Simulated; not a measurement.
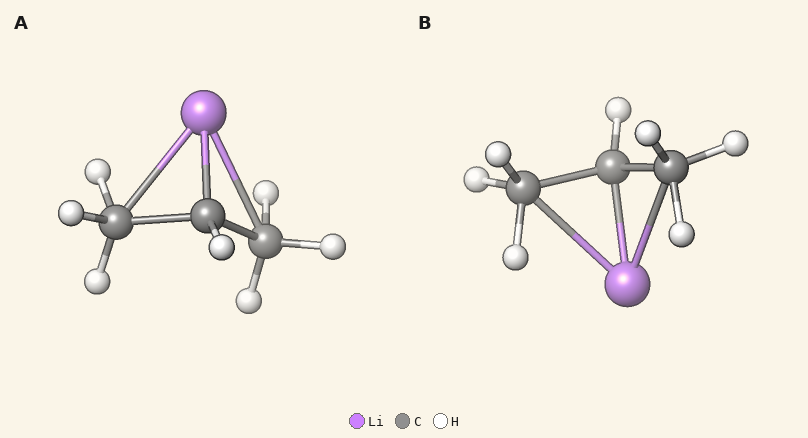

Distant atoms are faded towards the background colour. The geometry was computed by an optimisation with PBE-D4/def2-SVP. No frequency run is at hand to confirm it as a minimum.

How are A and B related: the same structure turned, mirror images, conformers, diastereomers or constitutional isomers?

Answer. They are the same structure, C3H7Li, seen from two directions. With point group Cs it is achiral, so its mirror image would be the same too.

Timing: the run behind this (11 atoms in its input) took 27 s on 2 threads of AMD EPYC 7B13. The host was shared, so the time is rough. The program was a development build.
